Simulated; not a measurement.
**Stack of 2H-WSTe under 1T-NiS2, upper layer turned by 180° in a perpendicular field**

Aim: how the stack of 2H-WSTe under 1T-NiS2, upper layer turned by 180° screens a field along its normal, and what the field does to its bands. A positive field points along +c.

Main program and level: unnamed code; plane-wave DFT, PBE-D3(BJ), built-in PAW.

### Step 1. Set-up

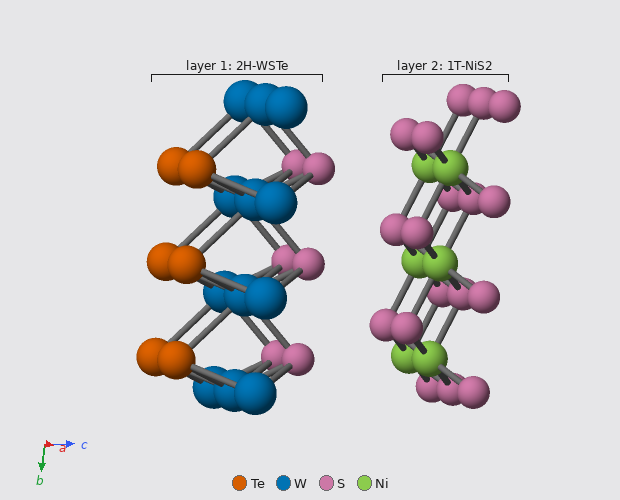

Start, viewed from the side, with the c axis across the page; tellurium orange, tungsten blue, sulfur pink, nickel green. 2×3×1 cells are drawn. Bonds to atoms that aren't drawn are left out. Some periodic images of atoms are drawn too.

The cell holds 6 atoms: 1 Te, 1 W, 3 S and 1 Ni. Cell: a = 3.357 Å, b = 3.357 Å, c = 48.551 Å, α = 90.0°, β = 90.0°, γ = 120.0°. Regions: layer 1: 2H-WSTe, 3 atoms (1 Te, 1 W and 1 S); layer 2: 1T-NiS2, 3 atoms (2 S and 1 Ni). Vacuum lies along c.

Coordinates:

```cif
data_structure
_symmetry_space_group_name_H-M 'P 1'
_symmetry_Int_Tables_number 1
_cell_length_a 3.3575
_cell_length_b 3.3575
_cell_length_c 48.5511
_cell_angle_alpha 90.000
_cell_angle_beta 90.000
_cell_angle_gamma 120.000
_cell_volume 473.98
loop_
_atom_site_label
_atom_site_type_symbol
_atom_site_fract_x
_atom_site_fract_y
_atom_site_fract_z
_atom_site_occupancy
Te1 Te 0.33333 0.66667 0.40988 1
W2 W 0.00000 0.00000 0.45305 1
S3 S 0.33333 0.66667 0.48637 1
S4 S 0.66667 0.33333 0.54816 1
Ni5 Ni 0.33333 0.66667 0.56914 1
S6 S 0.00000 0.00000 0.59012 1
```

### Step 2. Relaxation

The starting cell is a guess, so the in-plane lattice and the atoms are relaxed first, with the slab cut off from its images along the normal.

input.yaml reads:

```yaml
crystal:
  lattice:
    - [3.3575, 0.0, 0.0]
    - [-1.67875, 2.9076802932, 0.0]
    - [0.0, 0.0, 48.5510629321]
  atoms:
    - { symbol: Te, position: [0.3333333333, 0.6666666667, 0.409877741] }
    - { symbol: W, position: [0.0, 0.0, 0.453051435] }
    - { symbol: S, position: [0.3333333333, 0.6666666667, 0.4863673165] }
    - { symbol: S, position: [0.6666666667, 0.3333333333, 0.5481579307] }
    - { symbol: Ni, position: [0.3333333333, 0.6666666667, 0.5691400948] }
    - { symbol: S, position: [0.0, 0.0, 0.590122259] }
  periodic: [true, true, false]
kpoints:
  mp_grid: { grid: [12, 12, 1] }
hamiltonian:
  xc: pbe
  dispersion: d3bj
scf:
  occupations: { method: fermi_dirac, width: 0.05 }
  convergence: { dr2_threshold: 1.0e-09 }
relax:
  f_tol: 0.004
  max_steps: 90
  cell: {}
output:
  write_potential: true
  write_density: true
  volumetric_format: npy
```

The run is started by

```
$ dft run input.yaml --threads 2 --pin off --max-ram 3072MiB --backend cpu --events-out ev --progress --plain --runs-dir out
```

Numbers of over 12 decimals in the logs are rounded to 6 here.

The program printed:

```text
Warning: relax.cell: scf.convergence.dr2_threshold = 1e-9 eV is looser than the 1.70647318142e-10 eV advised for a relaxation that steers and ends on the stress (1e-10 eV for each atom of the cell: 6, times the square of relax.cell.stress_2d_tol = 0.05 N/m over 18.8 Å (the atoms' height at the walk's start and 5 Å past either face), 2.667e-2 GPa, over a crystal's default 0.05). What an SCF threshold leaves in a stress goes as its square root, and in the free energy as the threshold itself, and one threshold admits the most on a small cell: [figures from the program's tests cut] Set scf.convergence.dr2_threshold to 1.70647318142e-10 eV or tighter. [rest of the remark cut]
Engine: dft, x86_64-unknown-linux-gnu
Pseudopotentials: kind: paw
Pseudopotential: Te, paw, valence charge 16, recommended cutoff 420 eV (normal), Te.paw
Pseudopotential: W, paw, valence charge 14, recommended cutoff 420 eV (normal), W.paw
Pseudopotential: S, paw, valence charge 6, recommended cutoff 420 eV (normal), S.paw
Pseudopotential: Ni, paw, valence charge 18, recommended cutoff 420 eV (normal), Ni.paw
Functional definition: PBE
  parameter kappa = 0.804
  parameter beta = 0.066725
  exchange = pbe_x(kappa = kappa, mu = beta*pi^2/3)
  correlation = pbe_c(beta = beta)
Crystal: 6 atoms, lattice volume = 473.982 Å³
Basis set: ecut = 420 eV, 9343 PW (Γ), exchange–correlation on 48×48×720 points (8 copies of the dense FFT grid, shifted against one another)
Bands: 40, of which v1, the nominal top of the filled ones, is band 33 counted from 1 (32 counted from 0)
Symmetry: 6 space group operations
Space group: P3m1 (ITA 156), of the structure as read, at distance tolerance 7.8e-5 Å
k-points: 19 of 144 (time reversal used)
Non-local potential: Te, projectors of the file, l = 0: 2, l = 1: 2, l = 2: 2, l = 3: 2
Non-local potential: W, projectors of the file, l = 0: 3, l = 1: 2, l = 2: 2, l = 3: 1
Non-local potential: S, projectors of the file, l = 0: 2, l = 1: 2, l = 2: 2
Non-local potential: Ni, projectors of the file, l = 0: 3, l = 1: 2, l = 2: 3, l = 3: 1
PAW form: soft (Blöchl's): semilocal exchange-correlation on the pseudo side does not see the compensation charge
PAW one-centre angular grid: Te, 590 points (default); XC on 64 Gauss nodes
PAW one-centre angular grid: W, 590 points (default); XC on 64 Gauss nodes
PAW one-centre angular grid: S, 110 points (default); XC on 64 Gauss nodes
PAW one-centre angular grid: Ni, 590 points (default); XC on 64 Gauss nodes
Initial density: superposition of atomic densities (neutral atoms: chi_scale 0, normalization atom), corrected by the library's trained network
Initial wavefunctions: pseudopotential atomic-orbital guess
Functional: x = pbe(κ = 0.804, μ = 0.219515), c = pbe(β = 0.066725)
SCF iter   1: F=—  HF=-25913.903133 eV  |F-HF|=—  |Δ(HF+E_count)|=         —  Δρ=3.54e-3  dr2=1.04e-1  ethr=1.77e-3  ⟨swp⟩=18.2  Hψ=5569  notcnv=0
preconditioner: auto → LDOS  [insulator: Δε(μ)=0.468 eV  Ē_g=7.436 eV  σ=0.050 eV  W_gap=0.98  n_scr=30 (ndim 8)  ℏωp=10.8 eV  f_vac=0.739  D(μ)=0.06/eV (n_scr^D=2)  ε∞_Penn≈3.1  β→1.0]
SCF iter   2: F=—  HF=-25913.963485 eV  |F-HF|=—  |Δ(HF+E_count)|=   6.04e-2  Δρ=6.85e-3  dr2=7.38e-1  ethr=1.58e-4  ⟨swp⟩=4.9  Hψ=2170  notcnv=0  defer=5
SCF iter   3: F=—  HF=-25913.923376 eV  |F-HF|=—  |Δ(HF+E_count)|=   4.01e-2  Δρ=2.19e-3  dr2=2.89e-1  ethr=1.58e-4  ⟨swp⟩=5.0  Hψ=1735  notcnv=0  defer=5
SCF iter   4: F=—  HF=-25913.903436 eV  |F-HF|=—  |Δ(HF+E_count)|=   1.99e-2  Δρ=1.62e-3  dr2=2.15e-2  ethr=1.58e-4  ⟨swp⟩=4.1  Hψ=1392  notcnv=0  defer=4
SCF iter   5: F=—  HF=-25913.901748 eV  |F-HF|=—  |Δ(HF+E_count)|=   1.69e-3  Δρ=2.56e-4  dr2=2.71e-3  ethr=3.25e-5  ⟨swp⟩=2.3  Hψ=1141  notcnv=0  defer=4
SCF iter   6: F=—  HF=-25913.901646 eV  |F-HF|=—  |Δ(HF+E_count)|=   1.02e-4  Δρ=7.60e-5  dr2=2.94e-4  ethr=4.10e-6  ⟨swp⟩=3.0  Hψ=1143  notcnv=0  defer=4
SCF iter   7: F=—  HF=-25913.901628 eV  |F-HF|=—  |Δ(HF+E_count)|=   1.76e-5  Δρ=6.23e-5  dr2=1.22e-4  ethr=4.46e-7  ⟨swp⟩=3.0  Hψ=1425  notcnv=0  defer=4
SCF iter   8: F=—  HF=-25913.901621 eV  |F-HF|=—  |Δ(HF+E_count)|=   7.70e-6  Δρ=5.18e-5  dr2=2.62e-5  ethr=1.84e-7  ⟨swp⟩=2.6  Hψ=1020  notcnv=0  defer=4
SCF iter   9: F=—  HF=-25913.901534 eV  |F-HF|=—  |Δ(HF+E_count)|=   8.72e-5  Δρ=1.75e-5  dr2=4.25e-6  ethr=3.97e-8  ⟨swp⟩=2.9  Hψ=1260  notcnv=0  defer=4
SCF iter  10: F=—  HF=-25913.901430 eV  |F-HF|=—  |Δ(HF+E_count)|=   1.04e-4  Δρ=8.83e-6  dr2=3.69e-7  ethr=6.43e-9  ⟨swp⟩=3.1  Hψ=1301  notcnv=0  defer=4
SCF iter  11: F=—  HF=-25913.901430 eV  |F-HF|=—  |Δ(HF+E_count)|=   3.82e-7  Δρ=3.73e-6  dr2=8.28e-8  ethr=5.59e-10  ⟨swp⟩=3.1  Hψ=1531  notcnv=0  defer=4
SCF iter  12: F=—  HF=-25913.901430 eV  |F-HF|=—  |Δ(HF+E_count)|=   6.49e-8  Δρ=1.91e-6  dr2=1.66e-7  ethr=1.25e-10  ⟨swp⟩=2.8  Hψ=1395  notcnv=0  defer=4
SCF iter  13: F=—  HF=-25913.901430 eV  |F-HF|=—  |Δ(HF+E_count)|=   1.72e-9  Δρ=5.98e-7  dr2=1.31e-9  ethr=1.25e-10  ⟨swp⟩=2.6  Hψ=1071  notcnv=0  defer=4
SCF iter  14: F=-25913.901430 eV  HF=-25913.901430 eV  |F-HF|=4.58e-9  |Δ(HF+E_count)|=  9.90e-10  Δρ=2.38e-7  dr2=2.35e-10  ethr=1.52e-12  ⟨swp⟩=12.8  Hψ=6407  notcnv=0
SCF 1 converged in 14 iterations: F = -25913.901430 eV  dr2 = 2.35e-10
  greatest PAW one-centre occupation: 1.000 electrons in one spin orbital (limit 2), on the Ni atom at site 4 (counted from 0), in its partial waves of l = 1
relax step   1: F+E_penalty+E_count = -25913.90143038 eV  Δ(F+E_penalty+E_count) = +0.000e0 eV  max|allowed force component| = 2.144e0 eV/Å  Δτ_max = 0.0000 Å  P = -1.867 N/m  Ω = 473.982 Å³  fix = [c, alpha, beta]  reactions: c +0.000 N/m  (14 SCF iters, accepted)
Crystal: 6 atoms, lattice volume = 469.830 Å³
Basis set: ecut = 420 eV, 9283 PW (Γ), exchange–correlation on 48×48×720 points (8 copies of the dense FFT grid, shifted against one another)
Initial density: handed on by an earlier stage of this run
Initial wavefunctions: those handed on with the density
iter 1 solved again at ethr=3.73e-4 eV; its pass at ethr=3.10e-3 eV (dr2=2.46e-1 eV) is discarded
SCF iter   1: F=—  HF=-25914.505557 eV  |F-HF|=—  |Δ(HF+E_count)|=         —  Δρ=5.97e-3  dr2=2.53e-1  ethr=3.73e-4  ⟨swp⟩=2.1  Hψ=5535  notcnv=0
preconditioner: auto → LDOS  [insulator: Δε(μ)=0.336 eV  Ē_g=7.679 eV  σ=0.050 eV  W_gap=0.92  n_scr=30 (ndim 8)  ℏωp=10.8 eV  f_vac=0.742  D(μ)=0.11/eV (n_scr^D=2)  ε∞_Penn≈3.0  β→1.0]
SCF iter   2: F=—  HF=-25915.028828 eV  |F-HF|=—  |Δ(HF+E_count)|=   5.23e-1  Δρ=1.30e-2  dr2=4.96e0  ethr=3.73e-4  ⟨swp⟩=7.3  Hψ=2357  notcnv=0  defer=3  recentre
[...]
SCF iter  13: F=—  HF=-25914.553508 eV  |F-HF|=—  |Δ(HF+E_count)|=   4.79e-9  Δρ=1.59e-7  dr2=1.16e-9  ethr=1.52e-12  ⟨swp⟩=12.1  Hψ=5972  notcnv=0
SCF iter  14: F=-25914.553508 eV  HF=-25914.553508 eV  |F-HF|=4.07e-10  |Δ(HF+E_count)|=  2.69e-10  Δρ=1.12e-7  dr2=1.70e-10  ethr=1.52e-12  ⟨swp⟩=9.8  Hψ=5641  notcnv=0
SCF 3 converged in 14 iterations: F = -25914.553508 eV  dr2 = 1.70e-10
relax step   3: F+E_penalty+E_count = -25914.55350818 eV  Δ(F+E_penalty+E_count) = -8.877e-2 eV  max|allowed force component| = 2.348e-1 eV/Å  Δτ_max = 0.1935 Å  P = +1.678 N/m  Ω = 458.356 Å³  energy of the carried Pulay correction = +6.648e-4 eV  fix = [c, alpha, beta]  reactions: c +0.000 N/m  (14 SCF iters, accepted)
[...]
relax step   4: F+E_penalty+E_count = -25914.56332237 eV  Δ(F+E_penalty+E_count) = -9.814e-3 eV  max|allowed force component| = 2.944e-2 eV/Å  Δτ_max = 0.0200 Å  P = +0.110 N/m  Ω = 464.789 Å³  energy of the carried Pulay correction = +3.884e-4 eV  fix = [c, alpha, beta]  reactions: c +0.000 N/m  (10 SCF iters, accepted)
[...]
relax step   5: F+E_penalty+E_count = -25914.56337076 eV  Δ(F+E_penalty+E_count) = -4.839e-5 eV  max|allowed force component| = 1.114e-2 eV/Å  Δτ_max = 0.0139 Å  P = +0.018 N/m  Ω = 465.116 Å³  energy of the carried Pulay correction = +3.745e-4 eV  fix = [c, alpha, beta]  reactions: c +0.000 N/m  (10 SCF iters, accepted)
[...]
relax step   6: F+E_penalty+E_count = -25914.56341701 eV  Δ(F+E_penalty+E_count) = -4.625e-5 eV  max|allowed force component| = 3.793e-3 eV/Å  Δτ_max = 0.0067 Å  P = +0.006 N/m  Ω = 465.059 Å³  energy of the carried Pulay correction = +3.769e-4 eV  fix = [c, alpha, beta]  reactions: c +0.000 N/m  (9 SCF iters, accepted)
Initial wavefunctions: pseudopotential atomic-orbital guess (no wavefunctions were taken with the density)
iter 1 solved again at ethr=2.20e-7 eV; its pass at ethr=3.10e-3 eV (dr2=1.45e-4 eV) is discarded
SCF iter   1: F=—  HF=-25914.563206 eV  |F-HF|=—  |Δ(HF+E_count)|=         —  Δρ=1.20e-5  dr2=9.50e-8  ethr=2.20e-7  ⟨swp⟩=6.3  Hψ=9364  notcnv=0
eigensolver tolerance schedule: the retry pair's looser diagonalisation over-reported the residual by 1528.94 of it (diagonalisation noise at 0.12 of the residual, at the tolerance the schedule requests for it); recorded, not acted on — ethr = c·dr2/N_el stays at c = 1.0e-1
preconditioner: auto → LDOS  [metal: Δε(μ)=0.097 eV  Ē_g=7.563 eV  σ=0.050 eV  W_gap=0.43  n_scr=30 (ndim 8)  ℏωp=10.9 eV  f_vac=0.744  D(μ)=0.77/eV (n_scr^D=8)  β→1.0]
SCF iter   2: F=—  HF=-25914.563046 eV  |F-HF|=—  |Δ(HF+E_count)|=   1.61e-4  Δρ=2.46e-5  dr2=2.21e-6  ethr=1.44e-10  ⟨swp⟩=5.6  Hψ=2827  notcnv=0
SCF iter   3: F=—  HF=-25914.563045 eV  |F-HF|=—  |Δ(HF+E_count)|=   6.98e-7  Δρ=1.03e-5  dr2=3.83e-7  ethr=1.44e-10  ⟨swp⟩=3.2  Hψ=1574  notcnv=0
SCF iter   4: F=—  HF=-25914.563045 eV  |F-HF|=—  |Δ(HF+E_count)|=   4.58e-7  Δρ=2.21e-6  dr2=2.36e-7  ethr=1.44e-10  ⟨swp⟩=3.5  Hψ=1665  notcnv=0
SCF iter   5: F=—  HF=-25914.563045 eV  |F-HF|=—  |Δ(HF+E_count)|=   1.81e-9  Δρ=7.73e-7  dr2=1.57e-8  ethr=1.44e-10  ⟨swp⟩=2.2  Hψ=964  notcnv=0
SCF iter   6: F=—  HF=-25914.563045 eV  |F-HF|=—  |Δ(HF+E_count)|=   1.99e-8  Δρ=3.65e-7  dr2=3.24e-9  ethr=2.38e-11  ⟨swp⟩=2.2  Hψ=1116  notcnv=0
SCF iter   7: F=-25914.563045 eV  HF=-25914.563045 eV  |F-HF|=9.38e-9  |Δ(HF+E_count)|=   1.63e-8  Δρ=1.04e-7  dr2=1.65e-10  ethr=1.52e-12  ⟨swp⟩=14.6  Hψ=7037  notcnv=0
SCF 7 converged in 7 iterations: F = -25914.563045 eV  dr2 = 1.65e-10
  greatest PAW one-centre occupation: 1.000 electrons in one spin orbital (limit 2), on the Ni atom at site 4 (counted from 0), in its partial waves of l = 0
relax step   7: F+E_penalty+E_count = -25914.56304540 eV  Δ(F+E_penalty+E_count) = +3.716e-4 eV  max|allowed force component| = 3.795e-3 eV/Å  Δτ_max = 0.0000 Å  P = +0.006 N/m  Ω = 465.059 Å³  fix = [c, alpha, beta]  reactions: c +0.000 N/m  stress off target by 6.38e-3 N/m on what of the cell is left free  SCF on the basis re-selected at this cell (its energy is not comparable with the rows above)  (7 SCF iters)
basis re-selected at this cell: Δ(F+E_penalty+E_count) = +3.716e-4 eV, ΔP = +0.000 N/m vs the last step (what re-selecting the basis moved, of the pressure what is left beyond the Pulay correction that the steps carried, after the strain that the cell walked since its last selection, with what the two solves' SCF thresholds leave and, on support functions, any second-order correction that the steps lacked; it is no m [...]
WARN: The output density's exchange-correlation potential varies sharply where the density is thin. Do not read a vacuum level from v_tot or v_xc, or from such a field of the output density. On a cell that repeats whose density bears no net charge and no dipole along the vacuum's axis use v_es (v_loc + v_h of the components); under efield.dipole_correction with no amplitude use v_es + v_field, which holds any externa [...]
SCF converged after 7 iterations
Free energy (F): -25914.563045 eV
Harris-Foulkes:  -25914.563045 eV  (|F-HF|=9.38e-9)
Internal energy: -25914.556038 eV  (E = F + TS)
E sigma→0 (E₀):  -25914.559542 eV
Entropy (-TS):   -0.007008 eV (-1.168 meV/atom)
Fermi energy:    -4.442643 eV
--- Per-component energies (eV) ---
  E_band       = -1872.259432
  E_kinetic    = 1234.786675
  E_local      = -355575.133442  (includes V_loc(G=0)·N_el)
  E_nonlocal   = 407.189188
  E_hartree    = 176907.223511
  E_xc         = -768.270914
  E_vxc        = -715.967860  (∫ρ·V_xc dr)
  E_paw        = -16651.447406  (= ΣΔE_a)
  E_vpaw       = -1037.582475  (= ΣTr[D̂ρ^β])
  E_aug_tail   = 0.000287  (compensation charges beyond the density's cutoff)
  E_ewald      = 168533.236269
  E_disp       = -2.140207  (pairwise vdW)
  E_smearing   = -0.007008  (= −TS)
  E_closure    = 0.000000  (closes the sum)
  Σ components = -25914.563045   (vs F -25914.563045, Δ=0.00e0)
--- Forces (eV/Å), atoms counted from 1 ---
  atom   1  Te     0.00000000    -0.00000000     0.00008578
  atom   2  W     -0.00000000     0.00000000    -0.00228258
  atom   3  S      0.00000000     0.00000000     0.00204729
  atom   4  S      0.00000000    -0.00000000     0.00063709
  atom   5  Ni     0.00000000    -0.00000000    -0.00379502
  atom   6  S      0.00000000    -0.00000000     0.00330784
  max |Σ_I F_I| component: 4.01e-7 eV/Å
--- 2D stress c σ (N/m, compression-positive) ---
        0.006383       0.000000      -0.000000
        0.000000       0.006383      -0.000000
       -0.000000      -0.000000       0.000000
  P = ½ c Tr σ = 0.0064 N/m
--- Band table (eV; the first three rows and the last of 19) ---
  k-point 0: bands = [... 29 lower, -5.9402, -4.9404, -4.9404, -4.4171, -3.0527, -3.0527, -2.4334, -2.4334, ... 3 higher]
  k-point 1: bands = [... 29 lower, -5.8351, -5.2626, -5.0219, -4.5140, -3.4094, -3.1109, -2.4590, -2.3608, ... 3 higher]
  k-point 2: bands = [... 29 lower, -5.8455, -5.5558, -5.2836, -4.9146, -4.0745, -3.2138, -3.0576, -2.4409, ... 3 higher]
  k-point 18: bands = [... 29 lower, -7.1304, -6.3842, -6.3488, -5.4580, -4.1584, -4.1137, -3.7752, -2.6262, ... 3 higher]
  the weakly bound empty levels are not read free of the cell's end (no_gap_told)
--- Relaxed structure (6 steps of the walk, 6 accepted, 1 SCFs on fresh bases) ---
  F+E_penalty+E_count = -25914.56304540 eV   max|allowed force component| = 3.795e-3 eV/Å   (the final SCF, on the basis selected at the relaxed cell)
  cell:  # Å, volume = 465.0587 Å³
    - [3.325747, -2.350196796121807e-18, 0]
    - [-1.662873, 2.880181, 0]
    - [0, 0, 48.5510629321]
  atoms:
    - { symbol: Te, position: [0.333333, 0.666667, 0.415733] }
    - { symbol: W, position: [-1.2335811382928868e-17, -3.083952846216893e-17, 0.455298] }
    - { symbol: S, position: [0.333333, 0.666667, 0.485830] }
    - { symbol: S, position: [0.666667, 0.333333, 0.542476] }
    - { symbol: Ni, position: [0.333333, 0.666667, 0.566572] }
    - { symbol: S, position: [-1.2335811382929204e-17, -3.0839528462169287e-17, 0.590808] }
```

The job ended after 6 min (2 threads of Intel Xeon at 2.50GHz (Skylake/Cascade Lake), shared host; peak memory 0.88 GiB; 12 min of CPU time).

This run has no spin polarisation, although Ni can carry a moment.

Relaxation path:

| step | energy less that of the first step (eV) | largest force component (eV/Å) | volume (Å³) |
| --- | --- | --- | --- |
| 1 | 0.0000 | 2.1443 | 473.98 |
| 2 | -0.5633 | 0.9508 | 469.83 |
| 3 | -0.6521 | 0.2348 | 458.36 |
| 4 | -0.6619 | 0.0294 | 464.79 |
| 5 | -0.6619 | 0.0111 | 465.12 |
| 6 | -0.6620 | 0.0038 | 465.06 |
| 7* | -0.6616 | 0.0038 | 465.06 |

Relaxation steps marked * repeat the geometry before them on a plane-wave basis chosen anew for their cell, so energy and pressure can jump there.

Forces are held to the 6 operations that the run works with; a distortion that breaks them can't arise in this run.

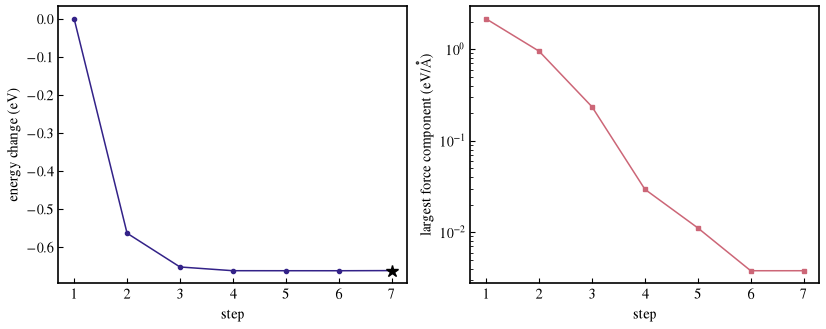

Energy and largest force along the relaxation. Stars mark steps on a basis chosen anew.

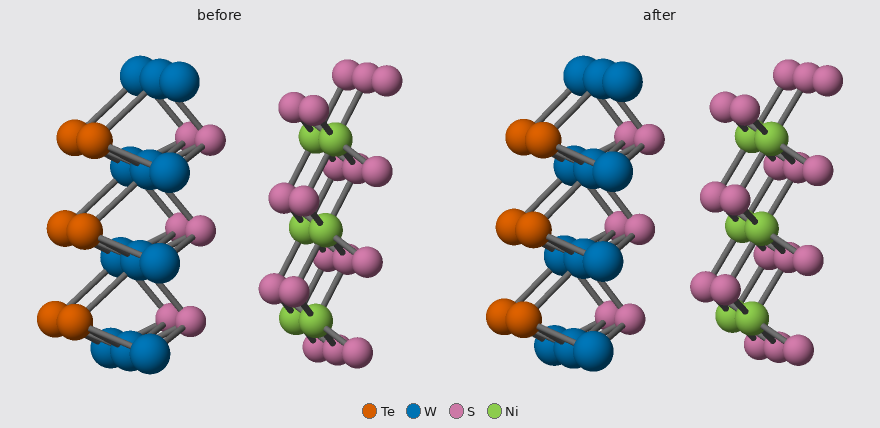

The structure before and after the relaxation, drawn at the same scale. Bonds to atoms that aren't drawn are left out.

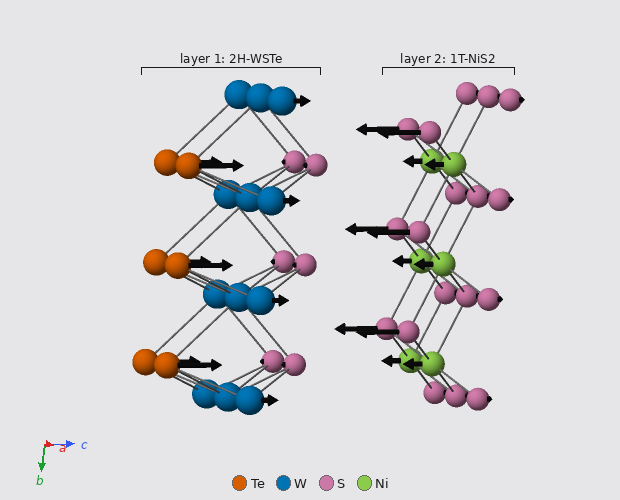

Displacements in the relaxation, exaggerated, measured against the changing cell; the longest in the cell stands for 0.28 Å. Bonds to atoms that aren't drawn are left out. 2×3×1 cells are drawn. Some periodic images of atoms are drawn too.

| cell as run | before | after | change |
| --- | --- | --- | --- |
| a (Å) | 3.357 | 3.326 | -0.9 % |
| b (Å) | 3.357 | 3.326 | -0.9 % |

The atoms that moved most (Å, along periodic axes as changes of fractional coordinates times the final cell, across vacuum about the mean position):

| atom | dx | dy | dz | length |
| --- | --- | --- | --- | --- |
| Te1 | 0.000 | 0.000 | 0.284 | 0.284 |
| S4 | 0.000 | 0.000 | -0.276 | 0.276 |
| Ni5 | 0.000 | 0.000 | -0.125 | 0.125 |
| W2 | 0.000 | 0.000 | 0.109 | 0.109 |
| S6 | 0.000 | 0.000 | 0.033 | 0.033 |
| S3 | 0.000 | 0.000 | -0.026 | 0.026 |

Final coordinates:

```cif
data_structure
_symmetry_space_group_name_H-M 'P 1'
_symmetry_Int_Tables_number 1
_cell_length_a 3.3257
_cell_length_b 3.3257
_cell_length_c 48.5511
_cell_angle_alpha 90.000
_cell_angle_beta 90.000
_cell_angle_gamma 120.000
_cell_volume 465.06
loop_
_atom_site_label
_atom_site_type_symbol
_atom_site_fract_x
_atom_site_fract_y
_atom_site_fract_z
_atom_site_occupancy
Te1 Te 0.33333 0.66667 0.41573 1
W2 W 0.00000 0.00000 0.45530 1
S3 S 0.33333 0.66667 0.48583 1
S4 S 0.66667 0.33333 0.54248 1
Ni5 Ni 0.33333 0.66667 0.56657 1
S6 S 0.00000 0.00000 0.59081 1
```

Numbers from this step:

```
energy at zero smearing : -25914.5595 eV
```

The lattice constant a goes from 3.357 to 3.326 Å.

(Continued in part 2 of 2.)

[Logs are printed without paths, hosts, clocks, repeated set-up lines and the standing remarks that a program may print on its own settings, such as how far it seeks lower states.]

[Hosts, paths, dates, database ids (printed as entryN), source tags and the programs' standing remarks are cut or masked in the printed files.]

[Maps of the electrostatic potential energy from the program leave out the sawtooth potential of an applied field or a dipole correction, so their vacuum need not be flat; planar profiles and work functions include it.]
